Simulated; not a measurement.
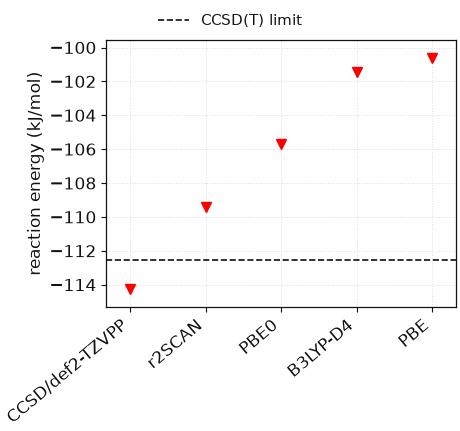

Electronic reaction energy of H₂Se₂ ([SeH][SeH]) + GaH₂F ([F][GaH2]) → GaH₂SeF ([F][GaH][SeH]) + H₂Se ([SeH2]) (SMILES in brackets) at several levels (functionals in def2-TZVPP unless a basis is named), isolated molecules at PBE0-D4 triple-zeta geometries, minima by their frequencies, no zero-point or thermal terms. The line is frozen-core CCSD(T) at the basis limit (MP2 extrapolated from triple and quadruple zeta, plus CCSD(T) less MP2 in a smaller set). No dispersion term is added to r2SCAN, PBE0 and PBE. The distance of CCSD/def2-TZVPP to the limit includes basis error.

### Which level comes closest to the line (CCSD(T) limit), and which misses most?

Closest CCSD/def2-TZVPP (−114.3 kJ/mol), against −112.5 kJ/mol; farthest PBE (−100.6 kJ/mol).

### Give the values.

| level | kJ/mol | less CCSD(T) limit |
| --- | --- | --- |
| CCSD/def2-TZVPP | −114.3 | −1.7 |
| r2SCAN | −109.4 | 3.1 |
| PBE0 | −105.7 | 6.8 |
| B3LYP-D4 | −101.5 | 11.1 |
| PBE | −100.6 | 11.9 |
| CCSD(T) limit | −112.5 | 0.0 |

Caveats: no scalar relativity up to krypton; outer-core shells are correlated without core-valence functions, which makes the correlated values less sure.
